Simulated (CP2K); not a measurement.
# GFN2-xTB run of CH7BP2 (SMILES CB(P)P)

Aim: the energy difference between two shapes of CH7BP2 at GFN2-xTB, from 2 runs. 

The results are computed with CP2K 2026.2.

3 further runs of the same task are left out: 1 that didn't finish, 2 set aside as unsound or not needed.

## Step 1: The molecule

CH7BP2: 11 atoms, total charge 0, spin state singlet. As SMILES, `CB(P)P`. The coordinates come from a GFN2-xTB relaxation. This is one conformer, not always the lowest.

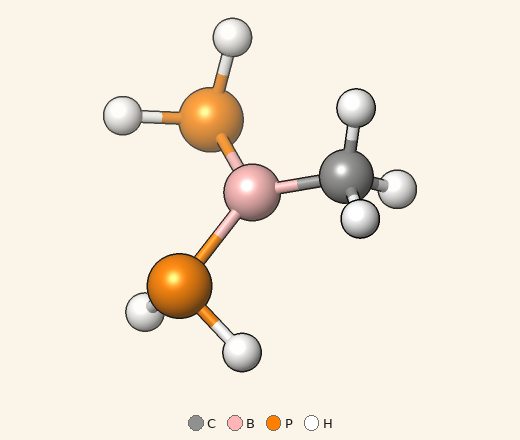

The structure, seen from a chosen angle (carbon grey, boron pink, phosphorus orange, hydrogen white).

## Step 2: A single-point energy at GFN2-xTB

The input, gas.inp:

```
&global
 project_name gas
 run_type ENERGY
 print_level MEDIUM
&end global

&force_eval
 method Quickstep
 &dft
  charge 0
  multiplicity 1
  # Quickstep
  &qs
   method XTB
   eps_default 1.0E-10
   &xtb
    gfn_type TBLITE
    &tblite
     method GFN2
    &end tblite
    check_atomic_charges F
   &end xtb
  &end qs
  # cluster boundary conditions
  &poisson
   periodic NONE
   poisson_solver ANALYTIC
  &end poisson
  # SCF settings
  &scf
   scf_guess ATOMIC
   eps_scf 1.0E-06
   max_scf 150
   added_mos 2
   &diagonalization
    algorithm STANDARD
   &end diagonalization
   &mixing
    method DIRECT_P_MIXING
    alpha 0.4
   &end mixing
  &end scf
  # extra output
  &print
   &moments
    periodic F
    reference COM
    max_moment 1
   &end moments
   &mo ON
    energies T
    occupation_numbers T
    ndigits 6
    &each
     qs_scf 0
    &end each
    add_last NUMERIC
   &end mo
   &hirshfeld OFF
   &end hirshfeld
  &end print
 &end dft
 &subsys
  # box in angstrom
  &cell
   abc [angstrom] 12 14.2 14.9
   periodic NONE
  &end cell
  &coord
   C     -0.031730     1.472900     0.115120
   B      0.021400    -0.097870    -0.004640
   P     -0.921800    -1.186300     1.217890
   P      0.993050    -0.931380    -1.390720
   H      0.219290     1.825010     1.116170
   H      0.618190     1.987330    -0.591800
   H     -1.050490     1.817440    -0.072030
   H     -0.003230    -2.214820     1.329470
   H     -0.565530    -0.572320     2.404500
   H      0.601580    -0.134990    -2.449480
   H      0.119260    -1.965010    -1.674480
  &end coord
  &topology
   &center_coordinates
   &end center_coordinates
  &end topology
 &end subsys
&end force_eval
```

On the command line:

```sh
$ OMP_NUM_THREADS=1 cp2k.psmp -i gas.inp -o gas.out
```

What it wrote:

```text
CP2K| version string:                                       CP2K version 2026.2
[...]
 GLOBAL| Method name                                                        CP2K
[...]
 GLOBAL| Run type                                                         ENERGY
[...]
                             - Atoms:                                         11
[...]
                             - Spherical basis functions:                     33
[...]
 Number of electrons:                                                         24
[...]
  *** SCF run converged in    15 steps ***
[...]
  Fermi energy:                                                -0.29646388964091
[...]
 TB_DIPOLE| Moment [Debye]         -0.07708074       0.76620900       0.03847317
 TB_DIPOLE| Derivative [a.u.]       0.00000000       0.00000000       0.00000000
[...]
 ENERGY| Total FORCE_EVAL ( QS ) energy [hartree]            -11.940697609390481
[...]
```

Run time: 0.93 s. Hardware: 1 thread of AMD EPYC 7B13 (Zen 3), shared host; peak memory 0.19 GiB.

## Step 3: The distorted shape

The input, run.inp:

```
&GLOBAL
 PROJECT run
 RUN_TYPE ENERGY
 PRINT_LEVEL MEDIUM
&END GLOBAL
&FORCE_EVAL
 METHOD QUICKSTEP
 &DFT
  ! Quickstep
  &QS
   METHOD XTB
   EPS_DEFAULT 1.0E-10
   &XTB
    GFN_TYPE TBLITE
    &TBLITE
     METHOD GFN2
    &END TBLITE
    CHECK_ATOMIC_CHARGES F
   &END XTB
  &END QS
  ! no periodic images
  &POISSON
   PERIODIC NONE
   POISSON_SOLVER ANALYTIC
  &END POISSON
  ! self-consistent field
  &SCF
   SCF_GUESS ATOMIC
   EPS_SCF 1.0E-06
   MAX_SCF 150
   ADDED_MOS 2
   &DIAGONALIZATION
    ALGORITHM STANDARD
   &END DIAGONALIZATION
   &MIXING
    METHOD DIRECT_P_MIXING
    ALPHA 0.4
   &END MIXING
  &END SCF
  &PRINT
   &MOMENTS
    PERIODIC F
    REFERENCE COM
    MAX_MOMENT 1
   &END MOMENTS
   &MO ON
    ENERGIES T
    OCCUPATION_NUMBERS T
    NDIGITS 6
    &EACH
     QS_SCF 0
    &END EACH
    ADD_LAST NUMERIC
   &END MO
   &HIRSHFELD OFF
   &END HIRSHFELD
  &END PRINT
 &END DFT
 &SUBSYS
  ! vacuum box
  &CELL
   ABC 12.1 14.3 14.9
   PERIODIC NONE
  &END CELL
  &COORD
   C     -0.096993     1.423159     0.162793
   B     -0.007179    -0.062875     0.067303
   P     -0.890359    -1.178175     1.200253
   P      1.108754    -0.831058    -1.427646
   H      0.286869     1.889592     1.052126
   H      0.567194     2.004344    -0.564106
   H     -0.977273     1.739452    -0.237515
   H     -0.036239    -2.316247     1.313718
   H     -0.591033    -0.591983     2.430306
   H      0.634812    -0.128673    -2.463283
   H      0.100025    -1.938045    -1.560821
  &END COORD
  &TOPOLOGY
   &CENTER_COORDINATES
   &END CENTER_COORDINATES
  &END TOPOLOGY
 &END SUBSYS
&END FORCE_EVAL
```

On the command line:

```sh
$ OMP_NUM_THREADS=1 cp2k.psmp -i run.inp -o run.out
```

What it wrote:

```text
CP2K| version string:                                       CP2K version 2026.2
[...]
 GLOBAL| Method name                                                        CP2K
[...]
 GLOBAL| Run type                                                         ENERGY
[...]
                             - Atoms:                                         11
[...]
                             - Spherical basis functions:                     33
[...]
 Number of electrons:                                                         24
[...]
  *** SCF run converged in    15 steps ***
[...]
  Fermi energy:                                                -0.29273163021635
[...]
 TB_DIPOLE| Moment [Debye]         -0.41019639       1.10614316       0.48085332
 TB_DIPOLE| Derivative [a.u.]       0.00000000       0.00000000       0.00000000
[...]
 ENERGY| Total FORCE_EVAL ( QS ) energy [hartree]            -11.910337913144120
[...]
```

Wall time 0.93 s (1 thread of AMD EPYC 7B13 (Zen 3), shared host); peak memory 0.19 GiB.

## Step 4: What came out

Level: GFN2-xTB.

| quantity | value |
| --- | --- |
| first shape: total energy | -11.94070 Eh |
| first shape: dipole moment (from atomic charges alone) | 0.77 D |
| first shape: HOMO energy | -10.35 eV |
| first shape: LUMO energy | -7.17 eV |
| first shape: HOMO–LUMO gap | 3.18 eV |
| distorted shape: total energy | -11.91034 Eh |
| distorted shape: dipole moment (from atomic charges alone) | 1.27 D |
| distorted shape: HOMO energy | -10.18 eV |
| distorted shape: LUMO energy | -7.07 eV |
| distorted shape: HOMO–LUMO gap | 3.11 eV |
| energy change with the atoms displaced | 0.826 eV |

What this shows: With the atoms displaced the energy rises by 0.83 eV (19.1 kcal/mol). The dipole (first shape) comes from point charges on the atoms alone, without atomic dipoles, so it is partial. The dipole (distorted shape) comes from point charges on the atoms alone, without atomic dipoles, so it is partial.
